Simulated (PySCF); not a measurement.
**Frequency calculation of TaH$_{2}$O$_{2}$**

- system: TaH$_{2}$O$_{2}$, multiplicity 2
- method: UKS-based PBE0, Ta def2-TZVP with ECP60, O def2-TZVP, H def2-TZVP; non-relativistic Hamiltonian with a scalar-relativistic core potential; density fitting (PySCF 2.14.0)

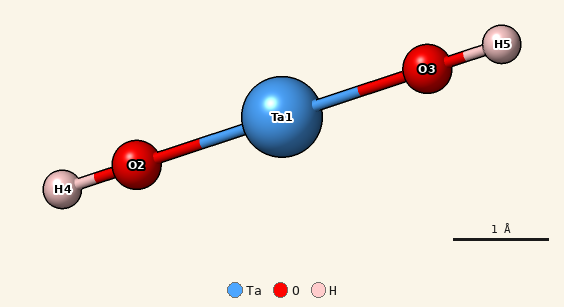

Fig. 1: The structure as given in the input (ball-and-stick view, seen at a tilt; atoms are numbered from 1 in the order of the input). Sticks mark near contacts.

Input:
```python
from pyscf import gto, scf, dft
mol = gto.M(atom='''
Ta     0.000000     0.000000     0.000000
O     -0.336998     0.000000     1.833868
O      0.336998     0.000000    -1.833868
H     -0.509119     0.000000     2.770507
H      0.509119    -0.000000    -2.770507''',
    basis={'Ta': 'def2-TZVP', 'O': 'def2-TZVP', 'H': 'def2-TZVP'},
    ecp={'Ta': 'def2-TZVP'},
    charge=0, spin=1)
mf = dft.UKS(mol, xc='PBE0')
mf.grids.atom_grid = (75, 302)
aux = {'Ta': 'def2-universal-JKFIT', 'O': 'def2-universal-JKFIT', 'H': 'def2-universal-JKFIT'}
mf = mf.density_fit(auxbasis=aux)
mf.conv_tol = 1e-09
mf.diis_space = 10
mf.max_cycle = 60
mf.verbose = 4
mf.kernel()
```

The script is an equivalent of the set-up of the self-consistent field. The run itself was carried out by a driver, which started from the orbitals of the step before it where there was one and computed the further properties.

Run on 4 threads of Arm Neoverse V1, 24 GiB of memory available, shared host.

Launched with:
```bash
OMP_NUM_THREADS=4 python axn.py task.json out
```

What the program printed:
```
init E= -208.582433159519
  alpha nocc = 16  HOMO = -0.204681226958875  LUMO = -0.0527605164859501
  beta  nocc = 15  HOMO = -0.181659366056955  LUMO = -0.0743851609736019
  HOMO = -0.181659366057  LUMO = -0.0743851609736  gap/eV = 2.91908
cycle= 1 E= -208.582433159522  delta_E= -2.5e-12  |g|= 5.03e-07  |ddm|= 3.21e-06
  alpha nocc = 16  HOMO = -0.204681227825738  LUMO = -0.0527605161011735
  beta  nocc = 15  HOMO = -0.181659363325412  LUMO = -0.0743851607084309
  HOMO = -0.181659363325  LUMO = -0.0743851607084  gap/eV = 2.91908
Extra cycle  E= -208.582433159523  delta_E= -1.25e-12  |g|= 6.61e-07  |ddm|= 2.59e-06
converged SCF energy = -208.582433159523  <S^2> = 0.75433696  2S+1 = 2.0043323
```

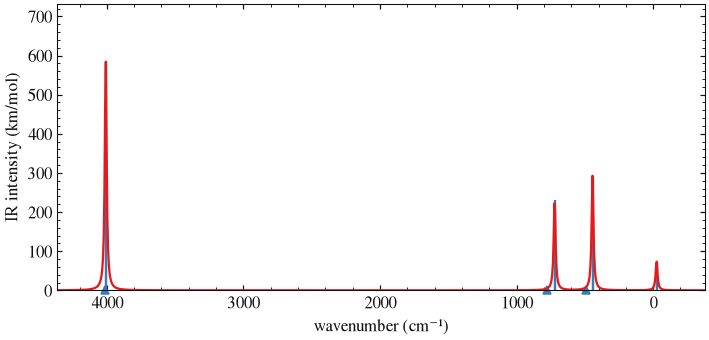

Fig. 2: Harmonic infrared spectrum, unscaled: sticks (degenerate modes added up, dark ones marked on the axis) with a Lorentzian envelope of 16 cm⁻¹ full width, scaled to the tallest stick; imaginary modes are drawn at negative wavenumbers. 10 modes from 25i to 4011 cm⁻¹, 2 imaginary beyond 8i (25i, 25i cm⁻¹): not a minimum. The strongest line is at 4008 cm⁻¹ (584 km/mol). All modes, in cm⁻¹ (km/mol): 25i (37), 25i (37), 444 (143), 444 (143), 489 (0.0), 489 (0.0), 721 (230), 777 (0.0), 4008 (584), 4011 (0.0).

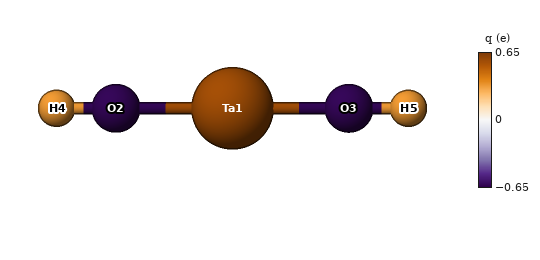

Fig. 3: Mulliken charges, as the colour of each atom (ball-and-stick view, seen on its broad side; atoms are numbered from 1 in the order of the input). By element: Ta +0.56, O −0.62 and H +0.34 e.

Summary:

| quantity | value |
| --- | --- |
| outcome | converged |
| total energy | −208.582433 hartree |
| ⟨S²⟩ | 0.754 |
| zero-point energy | 0.025935 hartree |
| dipole moment | 0.00 D |
| wavenumbers, lowest and highest | 25i and 4011 cm⁻¹ |
| wall time | 38 s (CPU time 2 min) |
| peak memory | 1.5 GiB |
